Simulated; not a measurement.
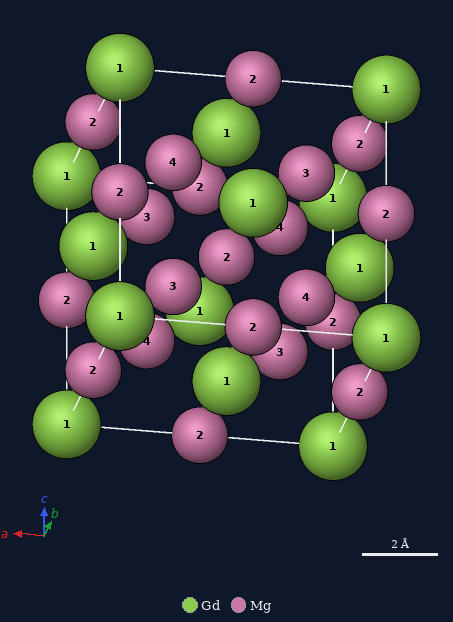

The input geometry (spheres-only view of the cell 4 times as large as that of the calculation, set on its symmetry axes, seen at an oblique angle; atoms are numbered from 1 in the order of the input).

## Run report: GdMg$_{3}$, density-of-states calculation (part 1 of 2)

The run: density-of-states calculation of GdMg$_{3}$ (Fm-3m, 4 atoms in the cell). Method and program: DFT PBE+U by linear response, scalar-relativistic, plane waves, PAW, spin-polarised.

It belongs to a series of runs on one base structure; here: U by linear-response. Figures and captions count atoms from 1; the log counts them from 0 in places.

**Log**
```
Warning: output.stress: scf.convergence.dr2_threshold = 1e-7 eV (the SCF's general default) is looser than the 4e-10 eV advised for a printed stress (1e-10 eV for each atom of the cell: 4). What an SCF threshold leaves in a stress goes as its square root, and in the free energy as the threshold itself, and one threshold admits the most on a small cell: of the crystals measured, under no hybrid functional and no lock of the moments, on runs that ended without the residual-converged pass, on stresses that held no estimate of that error, the worst erred by over 100 MPa in a component at 1e-7 eV an atom and by under 5 at 1e-10. Set scf.convergence.dr2_threshold to 4e-10 eV or tighter. The threshold is an SCF's pass mark: one that does not reach it within its budget of iterations ends unconverged, or closes short of it on a stop that the run arms, and scf.convergence.dr2_threshold's page says what that costs each kind of run
Gd: projections on atomic orbitals take those of the free atom [Kr 4d10] 4f7 5s2 5p6 5d1 6s2, of charge +0.00 (hamiltonian.pseudopotentials.projection_atoms); the dataset's partial waves leave at most 2.5e-4 of an orbital's norm unspanned inside its sphere
Mg: projections on atomic orbitals take those of the free atom [He] 2s2 2p6 3s2, of charge +0.00 (hamiltonian.pseudopotentials.projection_atoms); the dataset's partial waves leave at most 2.0e-8 of an orbital's norm unspanned inside its sphere
Engine: dft, aarch64-unknown-linux-gnu
Pseudopotentials: kind: paw
Pseudopotential: Gd, paw, valence charge 18, recommended cutoff 420 eV (normal), Gd.paw
Pseudopotential: Mg, paw, valence charge 10, recommended cutoff 420 eV (normal), Mg.paw
Functional definition: PBE
  parameter kappa = 0.804
  parameter beta = 0.06672455060314922
  exchange = pbe_x(kappa = kappa, mu = beta*pi^2/3)
  correlation = pbe_c(beta = beta)
davidson cushion auto → off  (block headroom 5 ≥ Hubbard manifold empty extent 4; pin scf.eigensolver.cushion to override)
LR-U cycle 1: input U_eff = [0.000] eV
Crystal: 4 atoms, lattice volume = 97.654 Å³
Basis set: ecut = 420 eV, 1917 PW (Γ), exchange–correlation on 72×72×72 points (8 copies of the dense FFT grid, shifted against one another)
Bands: 33, of which v1, the nominal top of the filled ones, is band 24 counted from 1 (23 counted from 0)
Symmetry: 48 space group operations
Space group: Fm-3m (ITA 225), of the structure as read, at distance tolerance 4.6e-5 Å
Magnetic group: BNS 225.116 (UNI 1618), of the structure as read, at distance tolerance 4.6e-5 Å
k-points: 16 of 216
Non-local potential: Gd, projectors of the file, l = 0: 3, l = 1: 2, l = 2: 2, l = 3: 3
Non-local potential: Mg, projectors of the file, l = 0: 3, l = 1: 2, l = 2: 1
PAW form: soft (Blöchl's): semilocal exchange-correlation on the pseudo side does not see the compensation charge
PAW one-centre angular grid: Gd, 590 points (default); XC on 64 Gauss nodes
PAW one-centre angular grid: Mg, 110 points (default); XC on 64 Gauss nodes
Initial density: superposition of atomic densities (chi_scale 0.1, normalization cell)
Starting moments: Σ|m| = 7 μB on 1 of 4 sites
Initial wavefunctions: pseudopotential atomic-orbital guess
Functional: x = pbe(κ = 0.804, μ = 0.2195149727645171), c = pbe(β = 0.06672455060314922)
iter 1 solved again at ethr=1.85e-3 eV; its pass at ethr=1.00e-1 eV (dr2=8.88e-1 eV) is discarded
SCF iter   1: F=—  HF=-15101.412022 eV  |F-HF|=—  |Δ(HF+E_count)|=         —  Δρ=1.68e-1 (↑1.37e-1 ↓1.68e-1)  dr2=9.67e-1  dr2_m=2.08e1  M=7.601 μB ∫|m|=7.677 μB  β_m=1.00  ethr=1.85e-3  ⟨swp⟩=4.7  Hψ=5583  notcnv=0
preconditioner: auto → none  [insulator: Δε(μ)=0.080 eV  Ē_g=3.991 eV  σ=0.050 eV  W_gap=0.73  n_scr=14 (ndim 8)  ℏωp=15.0 eV  f_vac=0.000  D(μ)=1.11/eV (n_scr^D=0)  ε∞_Penn≈15.2]
SCF iter   2: F=—  HF=-15098.539809 eV  |F-HF|=—  |Δ(HF+E_count)|=    2.87e0  Δρ=1.99e-1 (↑1.75e-2 ↓1.99e-1)  dr2=4.52e1  dr2_m=8.53e0  M=4.782 μB ∫|m|=4.816 μB  β_m=0.30  ethr=1.85e-3  ⟨swp⟩=4.3  Hψ=3013  notcnv=0  defer=1
preconditioner: auto → Kerker (q_TF=auto, 2.424 Å⁻¹)  [metal: Δε(μ)=0.003 eV  Ē_g=4.354 eV  σ=0.050 eV  W_gap=0.03  n_scr=14 (ndim 8)  ℏωp=15.0 eV  f_vac=0.000  D(μ)=55.05/eV (n_scr^D=1686)]
spin=Collinear: Kerker preconditioning applied to the charge; magnetization (m = ρ↑ − ρ↓) channel mixes plain (no charge-response kernel on spin).
SCF iter   3: F=—  HF=-15101.638002 eV  |F-HF|=—  |Δ(HF+E_count)|=    3.10e0  Δρ=6.72e-2 (↑3.95e-2 ↓6.72e-2)  dr2=7.95e-1  dr2_m=2.52e0  M=7.271 μB ∫|m|=7.375 μB  β_m=1.00  ethr=1.85e-3  ⟨swp⟩=4.3  Hψ=2910  notcnv=0
SCF iter   4: F=—  HF=-15101.306610 eV  |F-HF|=—  |Δ(HF+E_count)|=   3.31e-1  Δρ=1.77e-2 (↑1.09e-2 ↓1.77e-2)  dr2=7.95e-1  dr2_m=1.05e-2  M=7.273 μB ∫|m|=7.399 μB  β_m=1.00  ethr=1.66e-3  ⟨swp⟩=2.5  Hψ=2290  notcnv=0
SCF iter   5: F=—  HF=-15102.631389 eV  |F-HF|=—  |Δ(HF+E_count)|=    1.32e0  Δρ=1.20e-2 (↑1.20e-2 ↓1.14e-2)  dr2=5.87e-1  dr2_m=1.14e-4  M=7.268 μB ∫|m|=7.389 μB  β_m=0.30  ethr=1.66e-3  ⟨swp⟩=2.5  Hψ=2128  notcnv=0
Mixer restart at iter 5: flushing history
spin-set hold released at iteration 5 (site moments contracting): the magnetisation degrees of freedom join the quasi-Newton model from the next iteration; the mixer history was flushed
iter 6 solved again at ethr=2.13e-5 eV; its pass at ethr=1.22e-3 eV (dr2=1.02e-2 eV) is discarded
SCF iter   6: F=—  HF=-15103.278212 eV  |F-HF|=—  |Δ(HF+E_count)|=   6.47e-1  Δρ=7.17e-3 (↑4.00e-3 ↓7.17e-3)  dr2=1.03e-2  dr2_m=2.56e-2  M=7.073 μB ∫|m|=7.199 μB  β_m=0.50  ethr=2.13e-5  ⟨swp⟩=3.5  Hψ=4760  notcnv=0  defer=2
SCF iter   7: F=—  HF=-15104.189881 eV  |F-HF|=—  |Δ(HF+E_count)|=   9.12e-1  Δρ=1.68e-2 (↑1.01e-2 ↓1.68e-2)  dr2=7.16e-1  dr2_m=1.28e-2  M=7.252 μB ∫|m|=7.364 μB  β_m=0.44  ethr=2.13e-5  ⟨swp⟩=5.2  Hψ=3535  notcnv=0  defer=1
SCF iter   8: F=—  HF=-15104.016824 eV  |F-HF|=—  |Δ(HF+E_count)|=   1.73e-1  Δρ=1.08e-2 (↑1.86e-3 ↓1.08e-2)  dr2=1.59e-1  dr2_m=1.97e-2  M=7.244 μB ∫|m|=7.353 μB  β_m=0.31  ethr=2.13e-5  ⟨swp⟩=4.8  Hψ=3263  notcnv=0
SCF iter   9: F=—  HF=-15104.008877 eV  |F-HF|=—  |Δ(HF+E_count)|=   7.95e-3  Δρ=9.55e-3 (↑1.54e-3 ↓9.55e-3)  dr2=1.24e-1  dr2_m=1.61e-2  M=7.244 μB ∫|m|=7.352 μB  β_m=0.26  ethr=2.13e-5  ⟨swp⟩=3.0  Hψ=2157  notcnv=0
SCF iter  10: F=—  HF=-15103.993291 eV  |F-HF|=—  |Δ(HF+E_count)|=   1.56e-2  Δρ=5.66e-3 (↑1.19e-3 ↓5.66e-3)  dr2=5.22e-2  dr2_m=5.16e-3  M=7.242 μB ∫|m|=7.349 μB  β_m=0.35  ethr=2.13e-5  ⟨swp⟩=3.9  Hψ=2679  notcnv=0
SCF iter  11: F=—  HF=-15103.983034 eV  |F-HF|=—  |Δ(HF+E_count)|=   1.03e-2  Δρ=1.29e-3 (↑8.86e-4 ↓1.29e-3)  dr2=1.10e-3  dr2_m=9.40e-4  M=7.225 μB ∫|m|=7.328 μB  β_m=0.67  ethr=2.13e-5  ⟨swp⟩=3.9  Hψ=2834  notcnv=0
SCF iter  12: F=—  HF=-15103.983601 eV  |F-HF|=—  |Δ(HF+E_count)|=   5.67e-4  Δρ=3.20e-4 (↑1.31e-4 ↓3.20e-4)  dr2=8.94e-5  dr2_m=3.48e-5  M=7.219 μB ∫|m|=7.320 μB  β_m=0.84  ethr=2.28e-6  ⟨swp⟩=3.4  Hψ=2348  notcnv=0
SCF iter  13: F=—  HF=-15103.983685 eV  |F-HF|=—  |Δ(HF+E_count)|=   8.45e-5  Δρ=1.98e-4 (↑2.61e-5 ↓1.98e-4)  dr2=3.59e-5  dr2_m=7.70e-6  M=7.216 μB ∫|m|=7.317 μB  β_m=0.92  ethr=1.86e-7  ⟨swp⟩=4.0  Hψ=2391  notcnv=0
SCF iter  14: F=—  HF=-15103.983686 eV  |F-HF|=—  |Δ(HF+E_count)|=   3.25e-7  Δρ=9.13e-5 (↑1.73e-5 ↓9.13e-5)  dr2=6.78e-6  dr2_m=2.15e-6  M=7.218 μB ∫|m|=7.318 μB  β_m=0.96  ethr=7.47e-8  ⟨swp⟩=3.1  Hψ=2029  notcnv=0
SCF iter  15: F=—  HF=-15103.983685 eV  |F-HF|=—  |Δ(HF+E_count)|=   2.76e-7  Δρ=2.91e-5 (↑8.16e-6 ↓2.91e-5)  dr2=1.40e-6  dr2_m=1.31e-7  M=7.218 μB ∫|m|=7.318 μB  β_m=0.89  ethr=1.41e-8  ⟨swp⟩=2.9  Hψ=1871  notcnv=0
SCF iter  16: F=—  HF=-15103.983685 eV  |F-HF|=—  |Δ(HF+E_count)|=   3.21e-8  Δρ=3.04e-5 (↑3.79e-6 ↓3.04e-5)  dr2=8.62e-7  dr2_m=2.02e-7  M=7.218 μB ∫|m|=7.318 μB  β_m=0.95  ethr=2.91e-9  ⟨swp⟩=3.9  Hψ=2301  notcnv=0
SCF iter  17: F=—  HF=-15103.983685 eV  |F-HF|=—  |Δ(HF+E_count)|=   9.97e-8  Δρ=7.50e-6 (↑1.60e-6 ↓7.50e-6)  dr2=7.33e-8  dr2_m=8.60e-9  M=7.218 μB ∫|m|=7.318 μB  β_m=0.97  ethr=1.80e-9  ⟨swp⟩=2.0  Hψ=1828  notcnv=0
SCF iter  18: F=—  HF=-15103.983685 eV  |F-HF|=—  |Δ(HF+E_count)|=   1.82e-9  Δρ=1.31e-6 (↑1.31e-6 ↓6.21e-7)  dr2=2.45e-9  dr2_m=2.28e-10  M=7.218 μB ∫|m|=7.318 μB  β_m=0.77  ethr=1.53e-10  ⟨swp⟩=4.2  Hψ=2234  notcnv=0
SCF iter  19: F=—  HF=-15103.983685 eV  |F-HF|=—  |Δ(HF+E_count)|=  1.96e-10  Δρ=9.45e-7 (↑9.45e-7 ↓3.26e-7)  dr2=1.25e-9  dr2_m=1.56e-10  M=7.218 μB ∫|m|=7.318 μB  β_m=0.88  ethr=5.10e-12  ⟨swp⟩=4.4  Hψ=2431  notcnv=0
SCF iter  20: F=—  HF=-15103.983685 eV  |F-HF|=—  |Δ(HF+E_count)|=  1.11e-10  Δρ=4.99e-7 (↑4.99e-7 ↓1.29e-7)  dr2=3.20e-10  dr2_m=4.25e-11  M=7.218 μB ∫|m|=7.318 μB  β_m=0.94  ethr=2.60e-12  ⟨swp⟩=2.2  Hψ=1835  notcnv=0
SCF iter  21: F=—  HF=-15103.983685 eV  |F-HF|=—  |Δ(HF+E_count)|=  1.64e-11  Δρ=1.76e-7 (↑1.76e-7 ↓7.06e-8)  dr2=4.93e-11  dr2_m=3.66e-12  M=7.218 μB ∫|m|=7.318 μB  β_m=0.94  ethr=1.00e-12  ⟨swp⟩=2.6  Hψ=1852  notcnv=0
SCF iter  22: F=-15103.983685 eV  HF=-15103.983685 eV  |F-HF|=3.64e-12  |Δ(HF+E_count)|=  3.64e-12  Δρ=2.70e-8 (↑1.20e-8 ↓2.70e-8)  dr2=1.69e-12  dr2_m=1.49e-13  M=7.218 μB ∫|m|=7.318 μB  ethr=1.00e-12  ⟨swp⟩=2.0  Hψ=1828  notcnv=0
SCF 1 converged in 22 iterations: F = -15103.983685 eV  dr2 = 1.69e-12
  greatest PAW one-centre occupation: 1.000 electrons in one spin orbital (limit 2), on the Mg atom at site 3 (counted from 0), in its partial waves of l = 0
LR-U reference ψ shed before the perturbed-orbit SCFs — 0.03 GiB of wavefunction and exchange-operator storage released
NSCF: frozen V_eff on 16 k-points
NSCF: frozen V_eff on 64 k-points
DFPT response loops at q = (0, 0, -0.5) (fractional): preconditioner auto → Kerker (q_TF=auto, 2.424 Å⁻¹) (partly filled bands, converged f_vac=0.000); β = 1.00, the filter's whole step (`scf.mixing.beta` (0.30) is not read by the response loops under this deck's `scf.mixing.preconditioner`; to damp them name `kerker` or `kerker_dos`, under which they read `scf.mixing.beta`, and type it under 1.00, their step now; both keys bind the ground state too); Broyden in place of MSR1
NSCF: frozen V_eff on 60 k-points
DFPT response loops at q = (0, -0.5, -0.5) (fractional): mixed as the last ones told, above
NSCF: frozen V_eff on 16 k-points
DFPT response loops at q = (0, 0, 0) (fractional): mixed as the last ones told, above
LR-U cycle 1: largest |computed − input| of the U and V asked for = 4.5099 eV
LR-U result after 1 cycle(s), on the 2×2×2 q mesh at shift [0, 0, 0]:
  orbit [0]: n₀ = 7.1246, χ₀ = -0.3803 eV⁻¹, χ = -0.1400 eV⁻¹, U = 4.510 eV (written back: yes)
  q = [0.0000, 0.0000, 0.0000], weight 0.1250: sites [0] shifted on 16 pairs of k-points with 33 bands, 7 passes, the loops' stops and last bands leave some 5.3e-5 eV⁻¹ in χ
  q = [0.0000, 0.0000, -0.5000], weight 0.5000: sites [0] shifted on 32 pairs of k-points with 33 bands, 7 passes, the loops' stops and last bands leave some 4.9e-5 eV⁻¹ in χ
  q = [0.0000, -0.5000, -0.5000], weight 0.3750: sites [0] shifted on 30 pairs of k-points with 33 bands, 8 passes, the loops' stops and last bands leave some 5.2e-5 eV⁻¹ in χ
iter 1 solved again at ethr=2.67e-3 eV; its pass at ethr=3.10e-3 eV (dr2=1.28e0 eV) is discarded
```

Cost: the run behind this (4 atoms in its input) took 40 s on 4 threads of Arm Neoverse V1. Launch command: `dft run input.yaml --threads 4 --pin off --max-ram 6144MiB --backend cpu --events-out ev --progress --plain --runs-dir out`. The host was shared, so the time is rough. The program was a development build.
